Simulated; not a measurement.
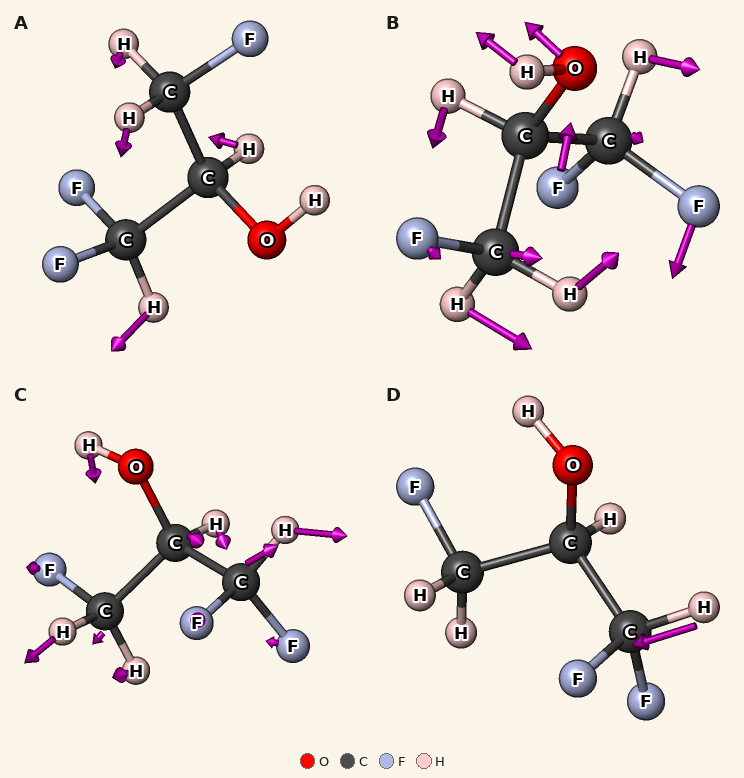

4 normal modes of one molecule or complex, as arrows. Harmonic vibrations computed with RKS PBE0-D4/def2-TZVP at a stationary point of the same level.

### Match the panels to the wavenumbers 82 cm⁻¹, 705 cm⁻¹, 1394 cm⁻¹, 3100 cm⁻¹.

A: 1394 cm⁻¹, F–C–H bending
B: 82 cm⁻¹, a torsion or out-of-plane motion in which bond lengths and bond angles hardly change
C: 705 cm⁻¹
D: 3100 cm⁻¹, C–H stretching

Timing: a run of the PBE0-D4/def2-TZVP vibrational analysis behind this (12 atoms in its input) took 97 s of wall time on 8 threads of Intel Xeon Platinum 8581C. The host was shared with other jobs. The program was a development build.
